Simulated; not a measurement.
## Cs on W(110): change of the work function

How does Cs on the hollow site change the work function of W(110) as the layer fills?

Main program and level: unnamed code; plane-wave DFT, PBE, built-in PAW.

## Step 1: Starting point

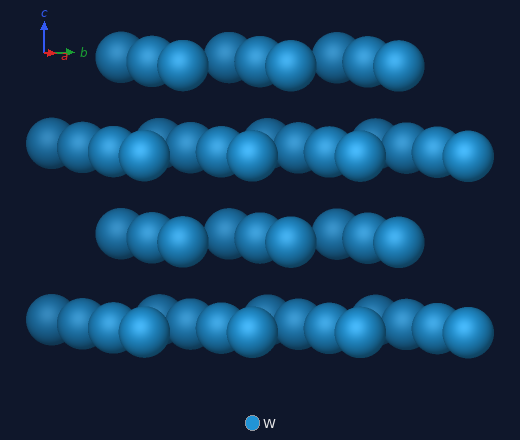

The starting structure, seen from the side, with the c axis up (tungsten blue). 3×3×1 cells are drawn. Some periodic images of atoms are drawn too.

The cell holds 4 atoms: 4 W. Its edges and angles: a = 2.737 Å, b = 2.737 Å, c = 24.703 Å, α = 90.0°, β = 90.0°, γ = 70.5°. Vacuum lies along c.

Structure file:

```cif
data_structure
_symmetry_space_group_name_H-M 'P 1'
_symmetry_Int_Tables_number 1
_cell_length_a 2.7366
_cell_length_b 2.7366
_cell_length_c 24.7034
_cell_angle_alpha 90.000
_cell_angle_beta 90.000
_cell_angle_gamma 70.529
_cell_volume 174.43
loop_
_atom_site_label
_atom_site_type_symbol
_atom_site_fract_x
_atom_site_fract_y
_atom_site_fract_z
_atom_site_occupancy
W1 W 0.00000 0.00000 0.36432 1
W2 W 0.50000 0.50000 0.45477 1
W3 W 0.00000 0.00000 0.54523 1
W4 W 0.50000 0.50000 0.63568 1
```

## Step 2: The clean slab

The bare slab comes first, as the zero from which every change is counted. The two lowest layers are held at bulk places and the upper ones relax. The dipole correction removes the false field that a one-sided slab makes across the periodic vacuum, so each face gets a flat vacuum level of its own.

File input.yaml:

```yaml
crystal:
  lattice:
    - [2.2344574285, -1.58, 0.0]
    - [2.2344574285, 1.58, 0.0]
    - [0.0, 0.0, 24.7033722856]
  atoms:
    - { symbol: W, position: [0.0, 0.0, 0.3643227287] }
    - { symbol: W, position: [0.5, 0.5, 0.4547742429] }
    - { symbol: W, position: [0.0, 0.0, 0.5452257571] }
    - { symbol: W, position: [0.5, 0.5, 0.6356772713] }
kpoints:
  mp_grid: { grid: [12, 12, 1] }
hamiltonian:
  xc: pbe
scf:
  occupations: { method: fermi_dirac, width: 0.1 }
  convergence: { dr2_threshold: 1.0e-08 }
efield:
  axis: 3
  dipole_correction: true
  ramp_position: 0.97
  ramp_width: 0.06
relax:
  f_tol: 0.02
  max_steps: 60
  constraints: [{ sites: [0, 1] }]
output:
  write_potential: true
  write_density: true
  volumetric_format: npy
```

On the command line:

```console
$ dft run input.yaml --threads 4 --pin off --max-ram 16384MiB --backend cpu --events-out ev --progress --plain --runs-dir out
```

Numbers of over 12 decimals in the logs are rounded to 6 here.

Output:

```text
Engine: dft, aarch64-unknown-linux-gnu
Pseudopotentials: kind: paw
Pseudopotential: W, paw, valence charge 14, recommended cutoff 420 eV (normal), W.paw
Functional definition: PBE
  parameter kappa = 0.804
  parameter beta = 0.066725
  exchange = pbe_x(kappa = kappa, mu = beta*pi^2/3)
  correlation = pbe_c(beta = beta)
Crystal: 4 atoms, lattice volume = 174.428 Å³
Basis set: ecut = 420 eV, 3461 PW (Γ), exchange–correlation on 40×40×360 points (8 copies of the dense FFT grid, shifted against one another)
Bands: 34, of which v1, the nominal top of the filled ones, is band 28 counted from 1 (27 counted from 0)
Symmetry: 4 space group operations
k-points: 43 of 144
Non-local potential: W, projectors of the file, l = 0: 3, l = 1: 2, l = 2: 2, l = 3: 1
PAW form: soft (Blöchl's): semilocal exchange-correlation on the pseudo side does not see the compensation charge
PAW one-centre angular grid: W, 590 points (default); XC on 64 Gauss nodes
Initial density: superposition of atomic densities (neutral atoms: chi_scale 0, normalization atom), corrected by the library's trained network
Initial wavefunctions: pseudopotential atomic-orbital guess
Functional: x = pbe(κ = 0.804, μ = 0.219515), c = pbe(β = 0.066725)
SCF iter   1: F=—  HF=-41536.547941 eV  |F-HF|=—  |Δ(HF+E_count)|=         —  Δρ=9.69e-3  dr2=1.99e0  ethr=1.77e-3  p=0.000 e·Å  D=4.83e-14 V/Å  ΔV_dip=-0.00 eV  dr2_dipole=2.75e-7  V_vac-E_F(+/−)=5.06/5.06 eV  ⟨swp⟩=7.9  Hψ=15776  notcnv=0  defer=16
efield: sawtooth ramp at fractional position 0.9700 (set: `efield.ramp_position`, or a place that a band, a saddle search or an elastic batch's reference lends), width 0.0600; the density the first Hamiltonian is built on has a dipole p = 0.000 e·Å; the dipole correction subtracts the counter field D = 4.83e-14 V/Å, which shifts the + side's vacuum level by -0.00 eV against the − side's; the planar-averaged density in the ramp window peaks in size at 1.1e-5 e/Å³
automatic band count: the SCF goes on with 40 bands, as 34 were too few: the levels above may hold too much charge
preconditioner: auto → LDOS  [metal: Δε(μ)=0.044 eV  Ē_g=6.098 eV  σ=0.100 eV  W_gap=0.11  n_scr=16 (ndim 8)  ℏωp=13.8 eV  f_vac=0.562  D(μ)=3.18/eV (n_scr^D=14)  β→1.0]
SCF iter   2: F=—  HF=-41536.463453 eV  |F-HF|=—  |Δ(HF+E_count)|=   8.45e-2  Δρ=3.80e-3  dr2=1.53e-1  ethr=1.77e-3  p=-0.000 e·Å  D=-1.41e-5 V/Å  ΔV_dip=0.00 eV  dr2_dipole=9.41e-8  V_vac-E_F(+/−)=4.91/4.91 eV  ⟨swp⟩=2.0  Hψ=2409  notcnv=0  defer=46
SCF iter   3: F=—  HF=-41536.454051 eV  |F-HF|=—  |Δ(HF+E_count)|=   9.40e-3  Δρ=7.33e-4  dr2=4.77e-3  ethr=2.73e-4  p=-0.000 e·Å  D=-5.84e-6 V/Å  ΔV_dip=0.00 eV  dr2_dipole=2.39e-8  V_vac-E_F(+/−)=4.90/4.90 eV  ⟨swp⟩=1.9  Hψ=2195  notcnv=0  defer=48
SCF iter   4: F=—  HF=-41536.453642 eV  |F-HF|=—  |Δ(HF+E_count)|=   4.09e-4  Δρ=2.26e-4  dr2=2.83e-4  ethr=8.51e-6  p=-0.000 e·Å  D=-2.80e-6 V/Å  ΔV_dip=0.00 eV  dr2_dipole=3.72e-9  V_vac-E_F(+/−)=4.90/4.90 eV  ⟨swp⟩=2.2  Hψ=2210  notcnv=0  defer=48
SCF iter   5: F=—  HF=-41536.453616 eV  |F-HF|=—  |Δ(HF+E_count)|=   2.57e-5  Δρ=8.21e-5  dr2=9.88e-6  ethr=5.05e-7  p=-0.000 e·Å  D=-1.58e-6 V/Å  ΔV_dip=0.00 eV  dr2_dipole=4.44e-10  V_vac-E_F(+/−)=4.90/4.90 eV  ⟨swp⟩=2.8  Hψ=2489  notcnv=0  defer=48
SCF iter   6: F=—  HF=-41536.453677 eV  |F-HF|=—  |Δ(HF+E_count)|=   6.09e-5  Δρ=1.85e-5  dr2=1.78e-6  ethr=1.76e-8  p=-0.000 e·Å  D=-3.96e-7 V/Å  ΔV_dip=0.00 eV  dr2_dipole=1.10e-14  V_vac-E_F(+/−)=4.90/4.90 eV  ⟨swp⟩=3.0  Hψ=2816  notcnv=0  defer=46
SCF iter   7: F=—  HF=-41536.453677 eV  |F-HF|=—  |Δ(HF+E_count)|=   1.78e-7  Δρ=5.89e-6  dr2=9.96e-8  ethr=3.18e-9  p=-0.000 e·Å  D=-1.01e-7 V/Å  ΔV_dip=0.00 eV  dr2_dipole=1.15e-12  V_vac-E_F(+/−)=4.90/4.90 eV  ⟨swp⟩=2.1  Hψ=2209  notcnv=0  defer=46
SCF iter   8: F=—  HF=-41536.453677 eV  |F-HF|=—  |Δ(HF+E_count)|=   1.72e-7  Δρ=2.09e-6  dr2=1.13e-8  ethr=1.79e-11  p=-0.000 e·Å  D=-5.65e-8 V/Å  ΔV_dip=0.00 eV  dr2_dipole=6.97e-14  V_vac-E_F(+/−)=4.90/4.90 eV  ⟨swp⟩=12.3  Hψ=12536  notcnv=0
SCF iter   9: F=-41536.453677 eV  HF=-41536.453677 eV  |F-HF|=2.90e-9  |Δ(HF+E_count)|=   2.45e-9  Δρ=6.34e-7  dr2=1.02e-9  ethr=1.79e-11  p=-0.000 e·Å  D=-1.55e-8 V/Å  ΔV_dip=0.00 eV  dr2_dipole=4.30e-15  V_vac-E_F(+/−)=4.90/4.90 eV  ⟨swp⟩=10.8  Hψ=10717  notcnv=0
SCF 1 converged in 9 iterations: F = -41536.453677 eV  dr2 = 1.02e-9
  greatest PAW one-centre occupation: 1.000 electrons in one spin orbital (limit 2), on the W atom at site 0 (counted from 0), in its partial waves of l = 0
relax step   1: F+E_penalty+E_count = -41536.45367728 eV  Δ(F+E_penalty+E_count) = +0.000e0 eV  max|allowed force component| = 6.535e-1 eV/Å  Δτ_max = 0.0000 Å  (9 SCF iters, accepted)
Bands: 40, of which v1, the nominal top of the filled ones, is band 28 counted from 1 (27 counted from 0)
Initial density: handed on by an earlier stage of this run
Initial wavefunctions: those handed on with the density
iter 1 solved again at ethr=9.58e-4 eV; its pass at ethr=3.10e-3 eV (dr2=5.36e-1 eV) is discarded
SCF iter   1: F=—  HF=-41536.451060 eV  |F-HF|=—  |Δ(HF+E_count)|=         —  Δρ=7.55e-3  dr2=5.51e-1  ethr=9.58e-4  p=-0.000 e·Å  D=-4.98e-7 V/Å  ΔV_dip=0.00 eV  dr2_dipole=8.25e-2  V_vac-E_F(+/−)=4.92/4.92 eV  ⟨swp⟩=1.6  Hψ=6453  notcnv=0  defer=49
efield: sawtooth ramp at fractional position 0.9700 (set: `efield.ramp_position`, or a place that a band, a saddle search or an elastic batch's reference lends), width 0.0600; the density the first Hamiltonian is built on has a dipole p = -0.000 e·Å; the dipole correction subtracts the counter field D = -4.98e-7 V/Å, which shifts the + side's vacuum level by +0.00 eV against the − side's; the planar-averaged density in the ramp window peaks in size at 4.2e-6 e/Å³
preconditioner: auto → LDOS  [metal: Δε(μ)=0.008 eV  Ē_g=6.108 eV  σ=0.100 eV  W_gap=0.02  n_scr=16 (ndim 8)  ℏωp=13.8 eV  f_vac=0.561  D(μ)=3.03/eV (n_scr^D=12)  β→1.0]
SCF iter   2: F=—  HF=-41536.439067 eV  |F-HF|=—  |Δ(HF+E_count)|=   1.20e-2  Δρ=5.12e-3  dr2=1.98e-1  ethr=9.58e-4  p=0.007 e·Å  D=7.37e-3 V/Å  ΔV_dip=-0.18 eV  dr2_dipole=2.51e-3  V_vac-E_F(+/−)=4.72/4.90 eV  ⟨swp⟩=2.7  Hψ=2768  notcnv=0  defer=49
SCF iter   3: F=—  HF=-41536.411540 eV  |F-HF|=—  |Δ(HF+E_count)|=   2.75e-2  Δρ=1.14e-3  dr2=8.39e-3  ethr=3.53e-4  p=0.005 e·Å  D=5.11e-3 V/Å  ΔV_dip=-0.13 eV  dr2_dipole=6.86e-5  V_vac-E_F(+/−)=4.79/4.91 eV  ⟨swp⟩=2.4  Hψ=2949  notcnv=0  defer=49
[...]
SCF iter   4: F=—  HF=-41536.466247 eV  |F-HF|=—  |Δ(HF+E_count)|=   1.02e-3  Δρ=1.79e-4  dr2=1.18e-4  ethr=9.14e-6  p=0.004 e·Å  D=3.68e-3 V/Å  ΔV_dip=-0.09 eV  dr2_dipole=5.74e-7  V_vac-E_F(+/−)=4.81/4.90 eV  ⟨swp⟩=2.5  Hψ=2483  notcnv=0  defer=49
SCF iter   5: F=—  HF=-41536.466260 eV  |F-HF|=—  |Δ(HF+E_count)|=   1.35e-5  Δρ=5.43e-5  dr2=8.97e-6  ethr=2.11e-7  p=0.003 e·Å  D=3.19e-3 V/Å  ΔV_dip=-0.08 eV  dr2_dipole=8.65e-7  V_vac-E_F(+/−)=4.82/4.90 eV  ⟨swp⟩=2.2  Hψ=2723  notcnv=0  defer=49
SCF iter   6: F=—  HF=-41536.466316 eV  |F-HF|=—  |Δ(HF+E_count)|=   5.58e-5  Δρ=1.68e-5  dr2=2.41e-6  ethr=1.60e-8  p=0.003 e·Å  D=2.93e-3 V/Å  ΔV_dip=-0.07 eV  dr2_dipole=2.53e-8  V_vac-E_F(+/−)=4.83/4.90 eV  ⟨swp⟩=2.8  Hψ=3011  notcnv=0  defer=49
SCF iter   7: F=—  HF=-41536.466316 eV  |F-HF|=—  |Δ(HF+E_count)|=   9.87e-8  Δρ=6.68e-6  dr2=1.22e-7  ethr=4.30e-9  p=0.003 e·Å  D=2.81e-3 V/Å  ΔV_dip=-0.07 eV  dr2_dipole=1.60e-9  V_vac-E_F(+/−)=4.83/4.90 eV  ⟨swp⟩=2.0  Hψ=2145  notcnv=0  defer=49
SCF iter   8: F=—  HF=-41536.466316 eV  |F-HF|=—  |Δ(HF+E_count)|=   1.35e-7  Δρ=2.67e-6  dr2=2.96e-8  ethr=2.18e-10  p=0.003 e·Å  D=2.77e-3 V/Å  ΔV_dip=-0.07 eV  dr2_dipole=8.00e-10  V_vac-E_F(+/−)=4.83/4.90 eV  ⟨swp⟩=3.0  Hψ=3071  notcnv=0  defer=49
SCF iter   9: F=-41536.466316 eV  HF=-41536.466316 eV  |F-HF|=3.74e-9  |Δ(HF+E_count)|=   1.98e-8  Δρ=7.34e-7  dr2=1.32e-9  ethr=1.79e-11  p=0.003 e·Å  D=2.76e-3 V/Å  ΔV_dip=-0.07 eV  dr2_dipole=5.96e-13  V_vac-E_F(+/−)=4.83/4.90 eV  ⟨swp⟩=11.1  Hψ=11214  notcnv=0
SCF 3 converged in 9 iterations: F = -41536.466316 eV  dr2 = 1.32e-9
relax step   3: F+E_penalty+E_count = -41536.46631625 eV  Δ(F+E_penalty+E_count) = -1.264e-2 eV  max|allowed force component| = 9.000e-2 eV/Å  Δτ_max = 0.0345 Å  (9 SCF iters, accepted)
SCF iter   1: F=—  HF=-41536.467006 eV  |F-HF|=—  |Δ(HF+E_count)|=         —  Δρ=7.95e-4  dr2=4.51e-3  ethr=1.73e-4  p=0.003 e·Å  D=2.76e-3 V/Å  ΔV_dip=-0.07 eV  dr2_dipole=5.29e-4  V_vac-E_F(+/−)=4.83/4.90 eV  ⟨swp⟩=2.1  Hψ=2956  notcnv=0  defer=49
efield: sawtooth ramp at fractional position 0.9700 (set: `efield.ramp_position`, or a place that a band, a saddle search or an elastic batch's reference lends), width 0.0600; the density the first Hamiltonian is built on has a dipole p = 0.003 e·Å; the dipole correction subtracts the counter field D = 2.76e-3 V/Å, which shifts the + side's vacuum level by -0.07 eV against the − side's; the planar-averaged density in the ramp window peaks in size at 2.5e-6 e/Å³
preconditioner: auto → LDOS  [metal: Δε(μ)=0.042 eV  Ē_g=6.069 eV  σ=0.100 eV  W_gap=0.10  n_scr=16 (ndim 8)  ℏωp=13.8 eV  f_vac=0.561  D(μ)=3.08/eV (n_scr^D=14)  β→1.0]
SCF iter   2: F=—  HF=-41536.466782 eV  |F-HF|=—  |Δ(HF+E_count)|=   2.25e-4  Δρ=3.58e-4  dr2=1.22e-3  ethr=8.05e-6  p=0.002 e·Å  D=2.05e-3 V/Å  ΔV_dip=-0.05 eV  dr2_dipole=4.65e-5  V_vac-E_F(+/−)=4.85/4.90 eV  ⟨swp⟩=2.0  Hψ=2582  notcnv=0  defer=49
SCF iter   3: F=—  HF=-41536.466693 eV  |F-HF|=—  |Δ(HF+E_count)|=   8.84e-5  Δρ=1.37e-4  dr2=1.44e-4  ethr=2.17e-6  p=0.002 e·Å  D=2.31e-3 V/Å  ΔV_dip=-0.06 eV  dr2_dipole=1.26e-5  V_vac-E_F(+/−)=4.84/4.90 eV  ⟨swp⟩=2.0  Hψ=2277  notcnv=0  defer=49
SCF iter   4: F=—  HF=-41536.466668 eV  |F-HF|=—  |Δ(HF+E_count)|=   2.55e-5  Δρ=3.26e-5  dr2=6.82e-6  ethr=2.57e-7  p=0.002 e·Å  D=2.20e-3 V/Å  ΔV_dip=-0.05 eV  dr2_dipole=8.20e-7  V_vac-E_F(+/−)=4.84/4.90 eV  ⟨swp⟩=3.4  Hψ=3097  notcnv=0  defer=49
SCF iter   5: F=—  HF=-41536.466723 eV  |F-HF|=—  |Δ(HF+E_count)|=   5.51e-5  Δρ=1.10e-5  dr2=2.53e-7  ethr=1.22e-8  p=0.002 e·Å  D=2.19e-3 V/Å  ΔV_dip=-0.05 eV  dr2_dipole=5.43e-9  V_vac-E_F(+/−)=4.84/4.90 eV  ⟨swp⟩=2.5  Hψ=2375  notcnv=0  defer=49
SCF iter   6: F=—  HF=-41536.466723 eV  |F-HF|=—  |Δ(HF+E_count)|=   2.64e-7  Δρ=4.53e-6  dr2=3.51e-8  ethr=4.52e-10  p=0.002 e·Å  D=2.20e-3 V/Å  ΔV_dip=-0.05 eV  dr2_dipole=1.68e-10  V_vac-E_F(+/−)=4.84/4.90 eV  ⟨swp⟩=2.8  Hψ=3016  notcnv=0  defer=49
SCF iter   7: F=-41536.466723 eV  HF=-41536.466723 eV  |F-HF|=5.69e-9  |Δ(HF+E_count)|=   7.88e-8  Δρ=1.73e-6  dr2=9.35e-9  ethr=1.79e-11  p=0.002 e·Å  D=2.20e-3 V/Å  ΔV_dip=-0.05 eV  dr2_dipole=1.03e-12  V_vac-E_F(+/−)=4.84/4.90 eV  ⟨swp⟩=11.5  Hψ=11409  notcnv=0
SCF 4 converged in 7 iterations: F = -41536.466723 eV  dr2 = 9.35e-9
relax step   4: F+E_penalty+E_count = -41536.46672319 eV  Δ(F+E_penalty+E_count) = -4.069e-4 eV  max|allowed force component| = 1.129e-2 eV/Å  Δτ_max = 0.0139 Å  (7 SCF iters, accepted)
NSCF: frozen V_eff on 43 k-points
the band table was solved once a step of the walk had ended and its energy, with any forces and stress, was formed, with the checks that follow a solve (9071 applications of the Hamiltonian). They found nothing against the state; the energy, forces and stress were not computed again (output.eigenvalues in the input reference)
WARN: The output density's exchange-correlation potential varies sharply where the density is thin. Do not read a vacuum level from v_tot or v_xc, or from such a field of the output density. On a cell that repeats whose density bears no net charge and no dipole along the vacuum's axis use v_es (v_loc + v_h of the components); under efield.dipole_correction with no amplitude use v_es + v_field, which holds any externa [...]
SCF converged after 7 iterations
Free energy (F): -41536.466723 eV
Harris-Foulkes:  -41536.466723 eV  (|F-HF|=5.69e-9)
Internal energy: -41536.366955 eV  (E = F + TS)
E sigma→0 (E₀):  -41536.416839 eV
Entropy (-TS):   -0.099768 eV (-24.942 meV/atom)
Fermi energy:    5.203880 eV
Dipole field:    D = 0.002197 V/Å  (p = 0.002118 e·Å, saw-weighted, corrected)
Work function:   Φ+ = 4.8447 eV   Φ− = 4.8989 eV
Levels:          The Fermi level and band energies are counted from a zero that moves with the ramp; work functions are not
--- Per-component energies (eV) ---
  E_band       = -1291.057248
  E_kinetic    = 1792.505388
  E_local      = -71121.558076  (includes V_loc(G=0)·N_el)
  E_nonlocal   = 4.576205
  E_hartree    = 34741.224890
  E_xc         = -1063.352008
  E_vxc        = -949.335306  (∫ρ·V_xc dr)
  E_paw        = -34249.938995  (= ΣΔE_a)
  E_vpaw       = -499.704010  (= ΣTr[D̂ρ^β])
  E_aug_tail   = -0.000235  (compensation charges beyond the density's cutoff)
  E_efield     = 0.000002  (sawtooth field / dipole correction)
  E_vefield    = -0.001025  (∫n·V_field dr)
  E_ewald      = 28360.175874
  E_smearing   = -0.099768  (= −TS)
  E_closure    = -0.000000  (closes the sum)
  Σ components = -41536.466723   (vs F -41536.466723, Δ=0.00e0)
--- Forces (eV/Å), atoms counted from 1 ---
  atom   1  W      0.00000000     0.00000000     0.36117714
  atom   2  W      0.00000000    -0.00000000    -0.34159757
  atom   3  W      0.00000000    -0.00000000    -0.00830034
  atom   4  W      0.00000000    -0.00000000    -0.01129449
  max |Σ_I F_I| component: 1.53e-5 eV/Å
--- Band table (eV; the first three rows and the last of 43) ---
  k-point 0: bands = [... 24 lower, 3.7540, 3.7892, 3.9762, 4.5401, 4.8127, 5.7605, 6.0199, 6.9297, ... 8 higher]
  k-point 1: bands = [... 24 lower, 3.5720, 3.7614, 4.1231, 4.4811, 4.8136, 5.3411, 6.2452, 6.7515, ... 8 higher]
  k-point 2: bands = [... 24 lower, 3.3977, 3.5331, 3.9616, 4.3822, 4.9156, 5.2947, 6.6226, 6.6532, ... 8 higher]
  k-point 42: bands = [... 24 lower, 3.7933, 5.7375, 5.8442, 6.2645, 6.3571, 6.8712, 7.2505, 8.8378, ... 8 higher]
--- Relaxed structure (4 steps of the walk, 3 accepted, 0 SCFs on fresh bases) ---
  F+E_penalty+E_count = -41536.46672319 eV   max|allowed force component| = 1.129e-2 eV/Å
  atoms:
    - { symbol: W, position: [0.0, 0.0, 0.3643227287] }
    - { symbol: W, position: [0.5, 0.5, 0.4547742429] }
    - { symbol: W, position: [-6.653931166577865e-19, 6.653931166577865e-19, 0.546759] }
    - { symbol: W, position: [0.5, 0.5, 0.635499] }
```

It took 27 s on 4 threads of Arm Neoverse V1, shared host; peak memory 0.58 GiB.

Relaxation path:

| step | energy less that of the first step (eV) | largest force component (eV/Å) |
| --- | --- | --- |
| 1 | 0.0000 | 0.6535 |
| 2 | 0.0440 | 1.3654 |
| 3 | -0.0126 | 0.0900 |
| 4 | -0.0130 | 0.0113 |

Relaxation step 2 was tried and not accepted.

Forces are held to the 4 operations that the run works with; a distortion that breaks them can't arise in this run.

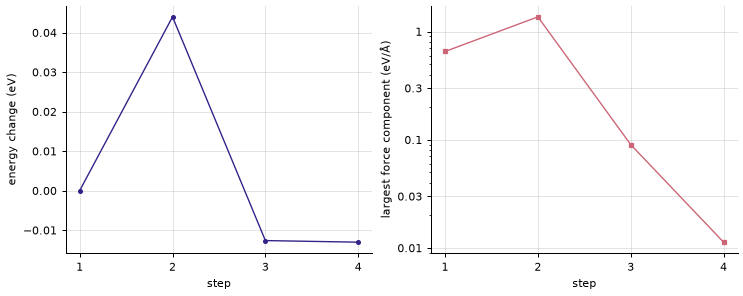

Energy and largest force along the relaxation.

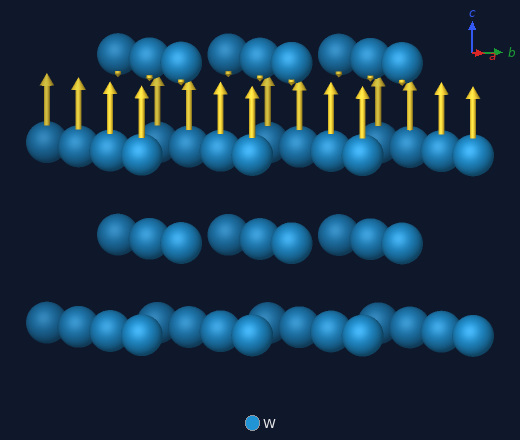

Displacements in the relaxation, exaggerated; the longest in the cell stands for 0.04 Å. 3×3×1 cells are drawn. Some periodic images of atoms are drawn too.

The atoms that moved most (Å):

| atom | dx | dy | dz | length |
| --- | --- | --- | --- | --- |
| W3 | 0.000 | 0.000 | 0.038 | 0.038 |

Numbers from this step:

- energy at zero smearing: -41536.4168 eV
- work function, upper face: 4.845 eV
- work function, lower face: 4.899 eV
- dipole along the normal: 0.002118 e·Å
- step between the vacuum levels: -0.05428 eV

Running mean over 2.234 Å of the planar mean; the ramp of the sawtooth is left out. Table of electron's electrostatic potential energy less the Fermi level by z:

| z (Å) | electron's electrostatic potential energy less the Fermi level (eV) |
| --- | --- |
| 4 | 4.90 |
| 6 | 4.75 |
| 8 | -5.75 |
| 10 | -12.6 |
| 12 | -12.5 |
| 14 | -13.0 |
| 16 | -11.5 |
| 18 | 4.06 |
| 20 | 4.84 |

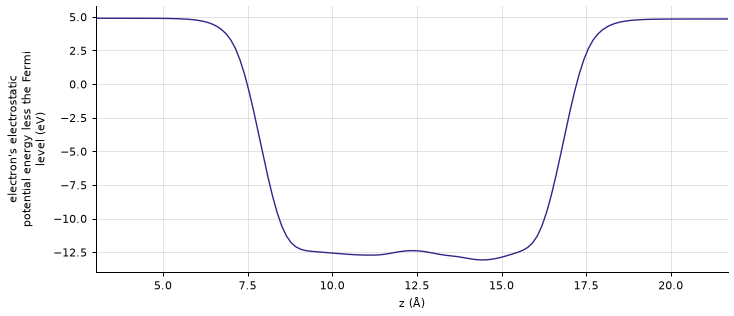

Electron's electrostatic potential energy less the Fermi level against z.

The relaxation took 4 steps and lowered the energy by 0.013 eV; the largest force on the free atoms ends at 0.011 eV/Å.

The work function of the upper face is 4.84 eV.

(Continued in part 2 of 4.)

[Logs are printed without paths, hosts, clocks, repeated set-up lines and the standing remarks that a program may print on its own settings, such as how far it seeks lower states.]

[Hosts, paths, dates, database ids (printed as entryN), source tags and the programs' standing remarks are cut or masked in the printed files.]

[Maps of the electrostatic potential energy from the program leave out the sawtooth potential of an applied field or a dipole correction, so their vacuum need not be flat; planar profiles and work functions include it.]
